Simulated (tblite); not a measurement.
**Run report: C2H2F2Sn, energy and gradient calculation**

C2H2F2Sn, SMILES C#[C][SnH]([F])[F], computed with GFN1-xTB, U-SCC (tblite 0.8.0).

The geometry comes from this level: GFN2-xTB.

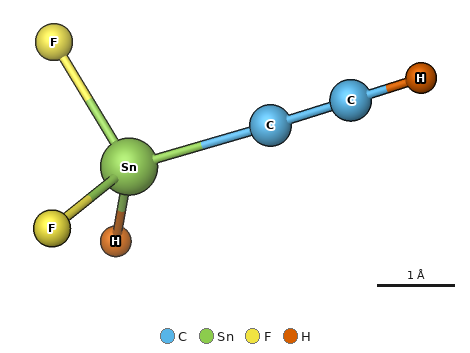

**Figure 1.** The structure (ball-and-stick view, seen at a tilt). Sticks mark near contacts. Bond lengths as drawn: C–C 1.20 Å, C–H 1.06 Å, C–Sn 2.08 Å, F–Sn 1.93 Å and H–Sn 1.68 Å.

### Input file (run.py)
```python
# GFN1-xTB energy and gradient
import json
import numpy as np
from tblite.interface import Calculator
from tblite.interface import symbols_to_numbers

symbols = list(map(str, np.loadtxt("molecule.xyz", skiprows=2, usecols=0, dtype=str, ndmin=1)))
numbers = np.array(symbols_to_numbers(symbols))
positions = np.loadtxt("molecule.xyz", skiprows=2, usecols=(1, 2, 3), ndmin=2) / 0.5291772

xtb = Calculator("GFN1-xTB", numbers, positions, charge=0, uhf=0)
xtb.set("accuracy", 0.1)
xtb.add("spin-polarization", 1.0)
wfn = xtb.singlepoint()

print(f"Energy: {wfn.get('energy') * 2625.4996:.8f} kJ/mol")
eps = np.atleast_2d(wfn.get("orbital-energies")) * 27.211386
occ = np.atleast_2d(wfn.get("orbital-occupations"))
filled = occ.sum(axis=0) if eps.shape[0] == 1 else occ[0]
homo = np.nonzero(filled > 0.5)[0].max()
print(f"HOMO {eps[0, homo]:.4f} eV")
if homo + 1 < eps.shape[1]:
    print(f"LUMO {eps[0, homo + 1]:.4f} eV, gap {eps[0, homo + 1] - eps[0, homo]:.4f} eV")
mu = wfn.get("dipole") * 2.541746
print(f"|mu|: {np.linalg.norm(mu):.4f} D, components " + " ".join(f"{c:.4f}" for c in mu))
q = wfn.get("charges")
g = wfn.get("gradient")
print("atom     charge      dE/dx        dE/dy        dE/dz   (Eh/bohr)")
for i, s in enumerate(symbols):
    print(f"{s:<2}{i + 1:<3} {q[i]:9.4f} {g[i, 0]:12.7f} {g[i, 1]:12.7f} {g[i, 2]:12.7f}")
print(f"gradient norm {np.linalg.norm(g):.6f} Eh/bohr")
out = {k: np.asarray(wfn.get(k)).tolist() for k in ("energy", "gradient", "charges", "dipole", "orbital-energies", "orbital-occupations")}
out.update(symbols=symbols, positions=(positions * 0.529177210903).tolist())
json.dump(out, open("results.json", "w"))
```

### File molecule.xyz
```
7
start geometry
C     -0.612110    -0.287300     2.083650
C     -0.201070    -0.165170     0.960920
Sn     0.442550     0.071540    -1.000120
F     -0.900410    -0.720010    -2.144680
F      0.300310     1.951130    -1.430770
H     -0.972250    -0.391540     3.069930
H      1.942980    -0.458650    -1.538930
```

Hardware: 1 thread of Intel Xeon @ 2.50GHz (Skylake/Cascade Lake), 189 GiB of memory available, shared host.

Command:
```bash
python run.py
```

### Log
```
------------------------------------------------------------
  cycle        total energy    energy error   density error
------------------------------------------------------------
      1     -17.86526837092  -1.8008546E+01   4.3143098E-01
      2     -18.00284887083  -1.3758050E-01   2.1789544E-01
      3     -18.00228745536   5.6141547E-04   9.0271198E-02
      4     -18.00295126552  -6.6381016E-04   2.6777424E-02
      5     -18.00416872432  -1.2174588E-03   1.8940328E-03
      6     -18.00417229619  -3.5718645E-06   8.1970148E-04
      7     -18.00417307286  -7.7667444E-07   5.2769700E-05
      8     -18.00417307732  -4.4525521E-09   2.3950648E-05
      9     -18.00417307899  -1.6760566E-09   9.9318586E-06
     10     -18.00417307907  -7.5910833E-11   2.6982934E-06
     11     -18.00417307911  -3.7886139E-11   2.6756508E-08
------------------------------------------------------------

 total:                                   0.014 sec
Energy: -47269.94921752 kJ/mol
HOMO -13.4813 eV
LUMO -8.1297 eV, gap 5.3516 eV
|mu|: 5.7084 D, components 3.3306 -2.5361 3.8809
atom     charge      dE/dx        dE/dy        dE/dz   (Eh/bohr)
C 1     -0.0198   -0.0016806   -0.0009325    0.0058131
C 2     -0.0133    0.0016442   -0.0014754    0.0030963
Sn3      0.4697    0.0048938   -0.0032763    0.0043050
F 4     -0.3165   -0.0087100   -0.0036954   -0.0072668
F 5     -0.3163   -0.0019578    0.0112236   -0.0032513
H 6      0.0804    0.0006122    0.0007354   -0.0035993
H 7      0.1160    0.0051982   -0.0025793    0.0009030
gradient norm 0.020886 Eh/bohr
```

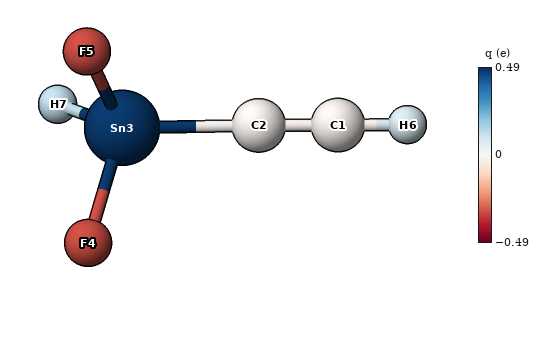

**Figure 2.** Mulliken charges, as the colour of each atom (ball-and-stick view, seen at a tilt; atoms are numbered from 1 in the order of the input). By element: C −0.02 to −0.01, Sn +0.47, F −0.32 and H +0.08 to +0.12 e.

### Results in brief

| quantity | value |
| --- | --- |
| outcome | converged |
| total energy | −18.004173 hartree |
| basis functions | 29 |
| largest force | 0.613 eV/Å |
| HOMO | −13.48 eV |
| LUMO | −8.13 eV |
| dipole moment | 5.71 D |
| peak memory | 0.067 GiB |

Cost: the tblite run behind this (7 atoms in its input) took 0.46 s (wall time) on one thread of Intel Xeon at 2.5 GHz (Skylake/Cascade Lake). The machine was shared with other jobs.
